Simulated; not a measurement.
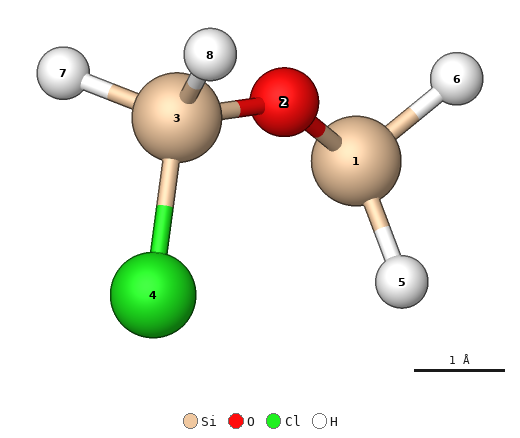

Fig. 1: The structure as given in the input (ball-and-stick view, seen at a tilt; atoms are numbered from 1 in the order of the input). Bond lengths as drawn: Cl–Si 2.05 Å, H–Si 1.48 to 1.49 Å and O–Si 1.62 to 1.65 Å.

**Run report: Si2H4ClO, single-point calculation**

The run: single-point calculation of Si2H4ClO, multiplicity 5. Method and program: UKS B97M-V/def2-SVP.

The geometry comes from this level: PBE0-D4/def2-TZVP.

**The input**
```yaml
crystal:
  periodic: [false, false, false]
  atoms:
    - {symbol: Si, position_ang: [-0.245815, 1.404235, -1.128556]}
    - {symbol: O, position_ang: [0.216854, 0.504240, 0.169445]}
    - {symbol: Si, position_ang: [-0.007888, -0.859404, 1.019680]}
    - {symbol: Cl, position_ang: [-0.588951, -2.382937, -0.225123]}
    - {symbol: H, position_ang: [-0.120245, 0.593018, -2.373204]}
    - {symbol: H, position_ang: [0.648028, 2.594018, -1.177487]}
    - {symbol: H, position_ang: [-1.083303, -0.666825, 2.015286]}
    - {symbol: H, position_ang: [1.273420, -1.243545, 1.644259]}
basis:
  gaussian: {orbitals: def2-SVP, final_grid: {core_spheres: 5, valence_spheres: 4, degree: 11}, point_charges: [{charge: 2.00, position_ang: [4.443, -0.546, -0.757]}]}
magnetization: {spin_polarized: true, initial_magnetization: 4}
hamiltonian: {xc: {name: B97M-V}}
output: {forces: true}
```

Command:
```bash
dft run in.yaml --threads 4 --pin off --events-out ev --progress --plain --max-ram 10444MiB
```

**Output**
```
Error: a molecule whose nuclei and cores have a total charge of 57 cannot have a net charge of 0 together with 4 unpaired electrons
```

**Outcome**

```json
{"quantity": "outcome", "value": "refused by the program"}
{"quantity": "hardware", "value": "4 threads of Arm Neoverse V1, 23 GiB of memory available, shared host"}
```

**What went wrong**

This input holds a deliberate fault: the charge and multiplicity don't fit the number of electrons. The program refused the input: “a molecule whose nuclei and cores have a total charge of 57 cannot have a net charge of 0 together with 4 unpaired electrons”

Time and hardware: the run behind this (8 atoms in its input) lasted 0.05 s of wall time on 4 threads of Arm Neoverse V1. The machine was shared, so the time is rough. The program was a development build.
